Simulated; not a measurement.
## Single-point calculation, with input and output: C

System: C (Cmce, 4 atoms in the cell).
Method: DFT PBEsol, scalar-relativistic, plane waves, PAW, no spin polarisation.

The structure was made by swapping elements on the sites of another compound; it need not be a known phase. It belongs to a series of runs on one base structure; here: alpha-gallium type (Cmce, No. 64). Figures and captions count atoms from 1; the log counts them from 0 in places.

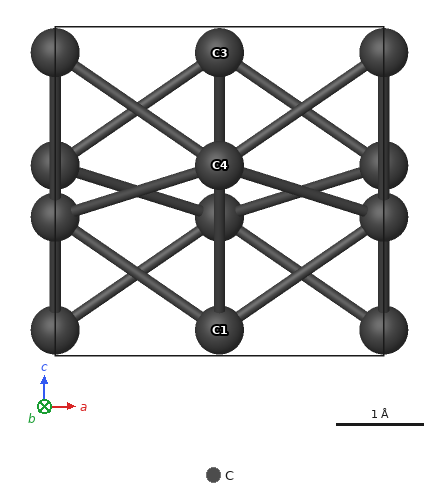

Figure 1. The input geometry (ball-and-stick view of the cell 2 times as large as that of the calculation, set on its symmetry axes, along the b axis; atoms are numbered from 1 in the order of the input). Near neighbours in the crystal (not all of them lie inside the picture): C has 7 C at 2.04 to 2.34 Å.

Summary:

```tsv
quantity	value
outcome	converged
space group (tolerance 0.01 Å)	Cmce (64)
electrons treated	16
free energy	−968.8927 eV
Fermi energy	4.357 eV
gap on the k-point mesh	none (metallic)
pressure	−38.59 GPa
largest force (length of the vector)	0.398 eV/Å
hardware	1 thread of an x86-64 CPU, shared host
wall time	1.6 s
peak memory	0.36 GiB
```

Remarks:

The cell is under a tension of 39 GPa at this level, so it is not at its equilibrium volume.

The input:
```yaml
crystal:
  lattice:
    - [1.8919426155, -3.2064918765, 0.0]
    - [1.8919426155, 3.2064918765, 0.0]
    - [0.0, 0.0, 3.7889184435]
  atoms:
    - { symbol: C, position: [0.1525, 0.8475, 0.0785] }
    - { symbol: C, position: [0.6525, 0.3475, 0.4215] }
    - { symbol: C, position: [0.8475, 0.1525, 0.9215] }
    - { symbol: C, position: [0.3475, 0.6525, 0.5785] }
basis:
  ecutwfc: 420
kpoints:
  mp_grid: { grid: [6, 6, 6] }
hamiltonian:
  xc: pbesol
scf:
  occupations: { method: gaussian, width: 0.1 }
  lower_state_search: "off"
output:
  forces: true
  stress: true
  eigenvalues: true
```

What the program printed:
```
Engine: dft, x86_64-unknown-linux-gnu
Pseudopotentials: kind: paw
Pseudopotential: C, paw, valence charge 4, recommended cutoff 420 eV (normal), C.paw
Functional definition: PBEsol
  exchange = pbesol_x
  correlation = pbesol_c
Crystal: 4 atoms, lattice volume = 45.971 Å³
Basis set: ecut = 420 eV, 893 PW (Γ), exchange–correlation on 50×50×54 points (8 copies of the dense FFT grid, shifted against one another)
Bands: 12, of which v1, the nominal top of the filled ones, is band 8 counted from 1 (7 counted from 0)
Symmetry: 8 space group operations
Space group: Cmce (ITA 64), of the structure as read, at distance tolerance 3.6e-5 Å
k-points: 52 of 216
Non-local potential: C, projectors of the file, l = 0: 2, l = 1: 2, l = 2: 1
PAW form: soft (Blöchl's): semilocal exchange-correlation on the pseudo side does not see the compensation charge
PAW frozen core: C, regenerated for the run's functional, and the local potential with it (the file was generated under x = pbe(κ = 0.804, μ = 0.2195149727645171), c = pbe(β = 0.06672455060314922))
PAW one-centre angular grid: C, 110 points (default); XC on 64 Gauss nodes
Initial density: superposition of atomic densities (neutral atoms: chi_scale 0, normalization atom), corrected by the library's trained network
Initial wavefunctions: pseudopotential atomic-orbital guess
Functional: x = pbesol(κ = 0.804, μ = 0.12345679012345678), c = pbesol(β = 0.046)
SCF iter   1: F=—  HF=-968.902506 eV  |F-HF|=—  |Δ(HF+E_count)|=         —  Δρ=6.96e-3  dr2=2.08e-2  ethr=1.77e-3  ⟨swp⟩=3.6  Hψ=2842  notcnv=0
preconditioner: auto → none  [metal: Δε(μ)=0.032 eV  Ē_g=7.737 eV  σ=0.100 eV  W_gap=0.18  n_scr=8 (ndim 8)  ℏωp=21.9 eV  f_vac=0.000  D(μ)=2.22/eV (n_scr^D=20)  sad-step TF]
SCF iter   2: F=—  HF=-968.894299 eV  |F-HF|=—  |Δ(HF+E_count)|=   8.21e-3  Δρ=3.91e-3  dr2=7.02e-3  ethr=1.30e-4  ⟨swp⟩=1.0  Hψ=1040  notcnv=0
SCF iter   3: F=—  HF=-968.892672 eV  |F-HF|=—  |Δ(HF+E_count)|=   1.63e-3  Δρ=4.26e-4  dr2=5.91e-5  ethr=4.39e-5  ⟨swp⟩=2.4  Hψ=998  notcnv=0
SCF iter   4: F=—  HF=-968.892718 eV  |F-HF|=—  |Δ(HF+E_count)|=   4.56e-5  Δρ=1.32e-4  dr2=5.94e-6  ethr=3.69e-7  ⟨swp⟩=2.3  Hψ=1020  notcnv=0
iter 5 did not close the SCF: its close was put off for the readings that it lacked (scf_convergence_deferred on its scf_iter line)
SCF iter   5: F=-968.892717 eV  HF=-968.892717 eV  |F-HF|=3.68e-8  |Δ(HF+E_count)|=   9.57e-7  Δρ=1.65e-5  dr2=8.38e-8  ethr=3.71e-8  ⟨swp⟩=2.5  Hψ=1026  notcnv=0
SCF iter   6: F=-968.892717 eV  HF=-968.892717 eV  |F-HF|=3.40e-9  |Δ(HF+E_count)|=   1.77e-8  Δρ=5.15e-6  dr2=8.88e-9  ethr=5.24e-10  ⟨swp⟩=2.2  Hψ=2278  notcnv=0
SCF 1 converged in 6 iterations: F = -968.892717 eV  dr2 = 8.88e-9
  greatest PAW one-centre occupation: 0.738 electrons in one spin orbital (limit 2), on the C atom at site 3 (counted from 0), in its partial waves of l = 0
SCF converged after 6 iterations
Free energy (F): -968.892717 eV
Harris-Foulkes:  -968.892717 eV  (|F-HF|=3.40e-9)
Internal energy: -968.881671 eV  (E = F + TS)
E sigma→0 (E₀):  -968.887194 eV
Entropy (-TS):   -0.011046 eV (-2.761 meV/atom)
Fermi energy:    4.356903 eV
--- Per-component energies (eV) ---
  E_band       = -24.592182
  E_kinetic    = 285.404428
  E_local      = -309.954316  (includes V_loc(G=0)·N_el)
  E_nonlocal   = 111.819914
  E_hartree    = 58.812841
  E_xc         = -173.271457
  E_vxc        = -214.100972  (∫ρ·V_xc dr)
  E_paw        = -372.205126  (= ΣΔE_a)
  E_vpaw       = -15.386827  (= ΣTr[D̂ρ^β])
  E_aug_tail   = 0.000002  (compensation charges beyond the density's cutoff)
  E_ewald      = -569.572359
  E_core_change = 0.084402  (= ΣΔE_core)
  E_smearing   = -0.011046  (= −TS)
  E_closure    = -0.000000  (closes the sum)
  Σ components = -968.892717   (vs F -968.892717, Δ=0.00e0)
--- Forces (eV/Å), atoms counted from 1 ---
  atom   1  C      0.00000000     0.12102142     0.37964913
  atom   2  C      0.00000000     0.12102142    -0.37964913
  atom   3  C     -0.00000000    -0.12102142    -0.37964913
  atom   4  C     -0.00000000    -0.12102142     0.37964913
  max |Σ_I F_I| component: 2.22e-16 eV/Å
--- Stress (GPa, compression-positive) ---
      -32.937815       0.000000       0.000000
        0.000000     -46.833304       0.000000
        0.000000       0.000000     -36.008392
  P = ⅓ Tr σ = -38.5932 GPa (-385.932 kbar)
--- Band table (eV; the first three rows and the last of 52) ---
  k-point 0: bands = ["-10.0914", "-3.8300", "-2.1944", "-1.2187", "0.8499", "1.0420", "2.5068", "3.3340", "3.5893", "5.5067", "6.7640", "7.5698"]
  k-point 1: bands = ["-9.8669", "-5.0228", "-1.2092", "-1.0686", "1.0409", "1.1311", "2.1947", "3.5221", "3.6305", "5.4791", "6.5658", "6.5914"]
  k-point 2: bands = ["-9.2009", "-6.6805", "-0.6581", "-0.2460", "1.3365", "1.5854", "1.7512", "3.1365", "3.7685", "5.2442", "6.0218", "6.4436"]
  k-point 51: bands = ["-6.3998", "-6.3998", "-4.3523", "-4.3523", "1.3032", "1.3032", "1.3596", "1.3596", "6.4209", "6.4209", "7.6785", "7.6785"]
```

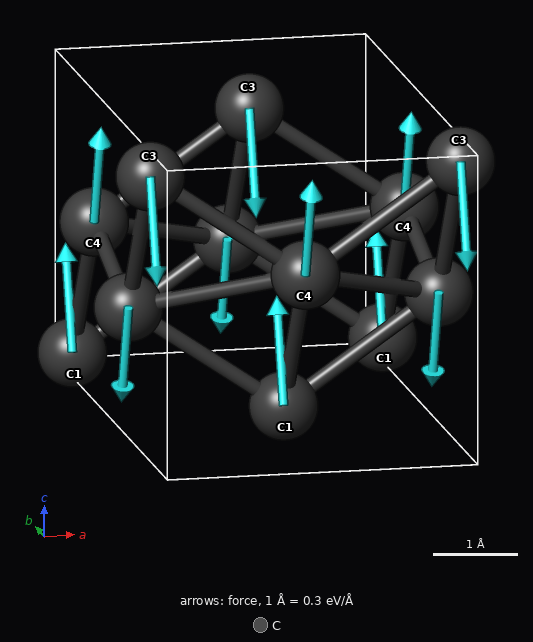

Figure 2. Forces on the atoms as teal arrows (ball-and-stick view of the cell 2 times as large as that of the calculation, set on its symmetry axes, seen slightly off an axis; atoms are numbered from 1 in the order of the input). The largest act on all 4 C atoms (0.40 eV/Å). The geometry is not a stationary point of this energy.

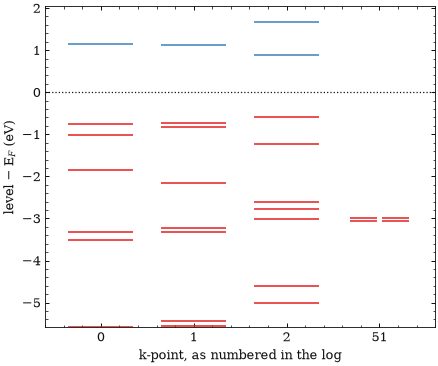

Figure 3. Kohn–Sham levels near the Fermi level (dotted) at the few k-points that the log prints; levels within 0.02 eV of each other stand side by side. The system is metallic on the full mesh.
